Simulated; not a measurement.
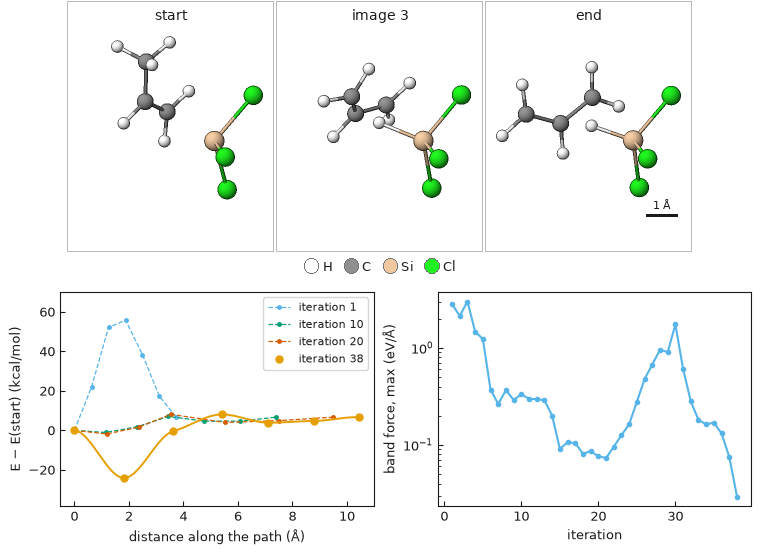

A search for the minimum-energy path of C3H6Cl3Si (multiplicity 2), made up of C₃H₆ and SiCl$_{3}$ by the nudged elastic band. Images are numbered from 0 (start) to 6 (end). The plot follows the band through its iterations. Style: ball-and-stick. Shown from a free direction.

All numbers below come from UKS SPW92 (LDA)/def2-SVP. Run with 5 movable images; climbing image.

Did the band converge, and can the barrier be trusted?

Answer. The run is converged, with reservations. The band converged in 38 iterations. The largest component of the band force went from 2.8 to 0.029 eV/Å. The climbing image converged on the top of the path. The largest force component is 0.82 eV/Å at the start and 0.71 eV/Å at the end; unless such forces sit on atoms held in place, that end is no minimum, and the barrier measured from it can be far off. The first iteration put the highest image at 55.8 kcal/mol. Relative to the start the highest point is image 3 at +8.1 kcal/mol and the end lies at +6.7 kcal/mol, but the profile dips to −24.1 kcal/mol at image 1 on the way, so an end point isn't at the bottom of its valley along this path.

Limits of the set-up: the start holds two separate molecules, 3.1 Å apart at their closest, whose relative position is a soft coordinate and is computed without a dispersion correction.

The run behind this (13 atoms in its input) took 5.9 min (wall time) on 4 threads of AMD EPYC 7R13. The command was `dft run in.yaml --threads 4 --pin off --events-out ev --progress --plain --max-ram 66560MiB --backend cpu`. The host was shared with other jobs. The program was a development build.
